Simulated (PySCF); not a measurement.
**NMR shielding calculation of C9H16O4**

C9H16O4, computed with GIAO HSE06/6-31G* NMR shielding, non-relativistic, gas phase (PySCF 2.14.0).

The geometry comes from this level: GFN2-xTB. Figures and captions count atoms from 1; the log counts them from 0 in places.

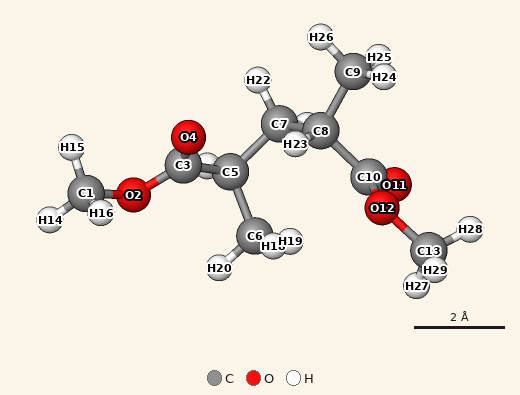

The input geometry (ball-and-stick view, seen on its broad side; atoms are numbered from 1 in the order of the input).

### The input
```
{"job": {"xc": "HSE06", "basis": "6-31G*", "kind": "nmr", "pop": false}, "charge": 0, "multiplicity": 1}
C      4.138213     0.809884     1.100647
O      3.245359     0.541462     0.028601
C      2.103539    -0.082315     0.350140
O      1.836020    -0.423452     1.471715
C      1.236866    -0.268887    -0.882494
C      0.669990     1.095467    -1.288137
C      0.156362    -1.333993    -0.664515
C     -0.950491    -0.931568     0.314691
C     -1.691991    -2.171868     0.827828
C     -1.984623    -0.059592    -0.367158
O     -2.377553    -0.192076    -1.496731
O     -2.460252     0.870102     0.472210
C     -3.487266     1.710025    -0.035427
H      4.995833     1.314703     0.663982
H      4.444403    -0.121736     1.580570
H      3.656566     1.445874     1.845941
H      1.901194    -0.610381    -1.683626
H      0.105340     1.537766    -0.470479
H      0.011238     0.979552    -2.145037
H      1.479094     1.771576    -1.554406
H     -0.308286    -1.564027    -1.625842
H      0.639213    -2.238739    -0.290997
H     -0.534306    -0.392745     1.166831
H     -2.500151    -1.883041     1.495992
H     -2.109746    -2.731312    -0.006608
H     -1.004245    -2.811836     1.374302
H     -3.114050     2.296163    -0.877943
H     -4.334890     1.110833    -0.373849
H     -3.781287     2.362111     0.782901
```

The first line tells a small driver script what to run in PySCF; the rest is the geometry in Å.

Hardware: 1 CPU thread, shared host.

Command:
```bash
OMP_NUM_THREADS=1 python <driver script> task.json out
```

### What the program printed
```
coarse grid: 24040 points
cycle   1  E = -652.6436789098  dE =  1.912e+00  |g| = 1.229e+00  |ddm| = 4.944e+00
cycle   2  E = -651.9687886680  dE =  6.749e-01  |g| = 2.235e+00  |ddm| = 2.620e+00
cycle   3  E = -652.9065795813  dE = -9.378e-01  |g| = 4.053e-01  |ddm| = 1.944e+00
cycle   4  E = -652.9390453026  dE = -3.247e-02  |g| = 1.119e-01  |ddm| = 4.079e-01
cycle   5  E = -652.9410069820  dE = -1.962e-03  |g| = 3.865e-02  |ddm| = 9.561e-02
cycle   6  E = -652.9413473226  dE = -3.403e-04  |g| = 7.384e-03  |ddm| = 4.196e-02
cycle   7  E = -652.9413591035  dE = -1.178e-05  |g| = 1.941e-03  |ddm| = 9.004e-03
cycle   8  E = -652.9413599034  dE = -7.999e-07  |g| = 5.901e-04  |ddm| = 2.122e-03
final grid: 231656 points
cycle   9  E = -652.8208020731  dE = -8.763e-05  |g| = 8.832e-03  |ddm| = 4.659e-02
cycle  10  E = -652.8207956119  dE =  6.461e-06  |g| = 1.031e-02  |ddm| = 1.750e-02
cycle  11  E = -652.8208216761  dE = -2.606e-05  |g| = 1.672e-03  |ddm| = 9.515e-03
cycle  12  E = -652.8208224018  dE = -7.257e-07  |g| = 4.666e-04  |ddm| = 1.597e-03
cycle  13  E = -652.8208222566  dE =  1.452e-07  |g| = 1.704e-04  |ddm| = 4.918e-04
cycle  14  E = -652.8208222618  dE = -5.217e-09  |g| = 5.234e-05  |ddm| = 1.624e-04
cycle  15  E = -652.8208222623  dE = -5.234e-10  |g| = 1.129e-05  |ddm| = 4.483e-05
```

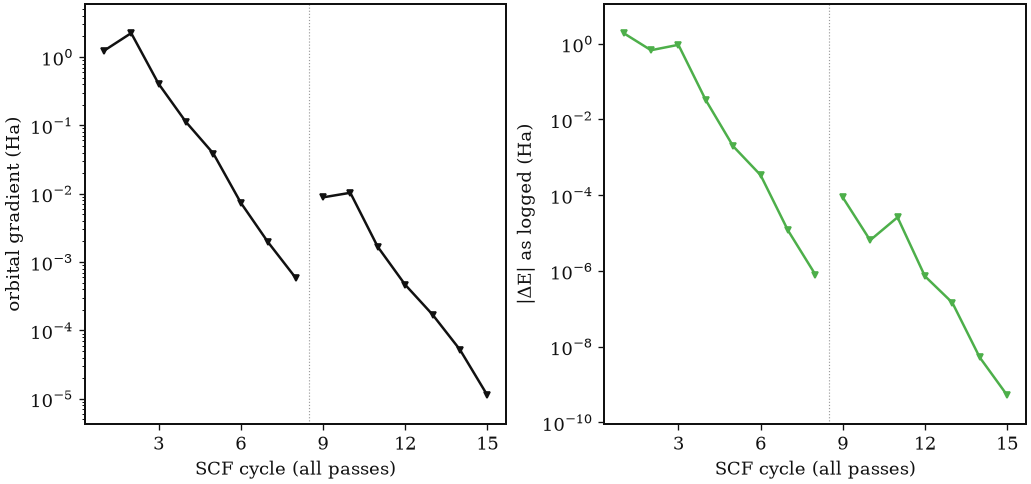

Convergence of the self-consistent field: orbital gradient and size of the energy change against the SCF cycle. The dotted line marks the change from a coarse to the final integration grid. The first 8 cycles use a coarse grid, the final grid takes over at cycle 9, and the field converges after 15 cycles in all.

```
converged SCF energy = -652.8208222623

GIAO shielding tensors (ppm)
atom      isotropic    diamagn.    paramagn.     s11        s22        s33       span
  0 C      145.356     241.508     -96.152    117.529    131.945    186.593     69.064
  1 O      169.941     397.048    -227.107     -0.117    244.010    265.929    266.045
  2 C       28.019     253.322    -225.303    -59.414     53.806     89.665    149.080
  3 O      -47.490     403.430    -450.919   -304.726   -170.258    332.515    637.241
  4 C      157.882     245.509     -87.628    146.511    152.251    174.884     28.373
  5 C      178.668     252.814     -74.146    166.236    178.527    191.240     25.004
  6 C      160.221     248.106     -87.885    149.537    156.275    174.850     25.313
  7 C      158.956     250.562     -91.607    148.565    152.822    175.479     26.914
  8 C      174.285     247.603     -73.318    159.493    168.624    194.739     35.246
  9 C       25.540     252.769    -227.229    -66.069     52.544     90.144    156.213
 10 O      -40.251     401.878    -442.129   -290.687   -181.734    351.668    642.355
 11 O      168.376     398.936    -230.560      4.692    240.035    260.400    255.707
 12 C      144.926     241.820     -96.895    116.608    131.643    186.525     69.917
 13 H       28.909      27.578       1.331     25.105     27.359     34.263      9.158
 14 H       28.547      26.866       1.681     24.506     26.576     34.558     10.053
 15 H       28.590      28.022       0.567     24.464     26.986     34.319      9.855
 16 H       29.783      31.974      -2.192     25.552     29.026     34.770      9.218
 17 H       31.440      35.177      -3.737     27.245     31.524     35.550      8.304
 18 H       31.140      33.543      -2.404     26.379     31.021     36.019      9.640
 19 H       31.092      32.719      -1.628     25.903     30.023     37.349     11.447
 20 H       30.081      33.604      -3.523     26.740     29.357     34.146      7.406
 21 H       30.674      33.511      -2.837     26.029     31.364     34.629      8.600
 22 H       28.842      35.370      -6.527     25.279     29.366     31.881      6.602
 23 H       31.155      30.008       1.147     26.315     29.733     37.418     11.104
 24 H       31.289      30.365       0.924     27.668     29.727     36.472      8.803
 25 H       31.093      30.648       0.445     26.734     29.281     37.263     10.528
 26 H       28.616      28.472       0.144     24.229     27.367     34.253     10.025
 27 H       28.494      26.964       1.530     24.443     26.407     34.632     10.188
 28 H       28.877      28.284       0.593     25.163     27.206     34.263      9.100
```

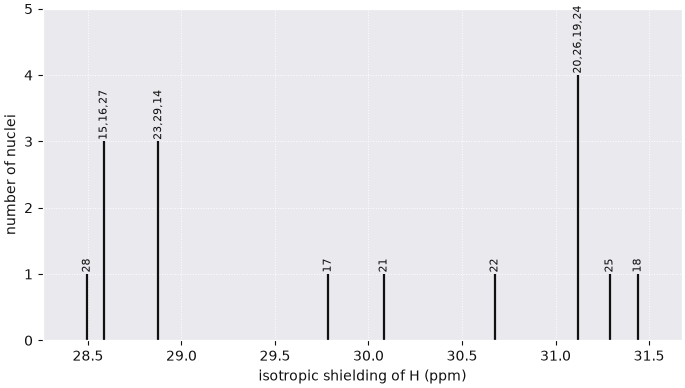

Isotropic shieldings of the hydrogen nuclei in this fixed geometry, labelled by atom number; shielding grows to the right, so chemical shift grows to the left. The least shielded is H28 (28.5 ppm), the most shielded H18 (31.4 ppm).

### Key numbers

| quantity | value |
| --- | --- |
| outcome | converged |
| total energy | −652.820822 hartree |
| HOMO | −7.06 eV |
| LUMO | 0.23 eV |
| dipole moment | 1.72 D |
| isotropic shielding, C | 25.5 to 178.7 ppm |
| isotropic shielding, O | −47.5 to 169.9 ppm |
| isotropic shielding, H | 28.5 to 31.4 ppm |
| wall time | 2.1 min |
| peak memory | 1.4 GiB |

Hardware: one thread of Arm Neoverse V1. The machine was shared with other jobs.
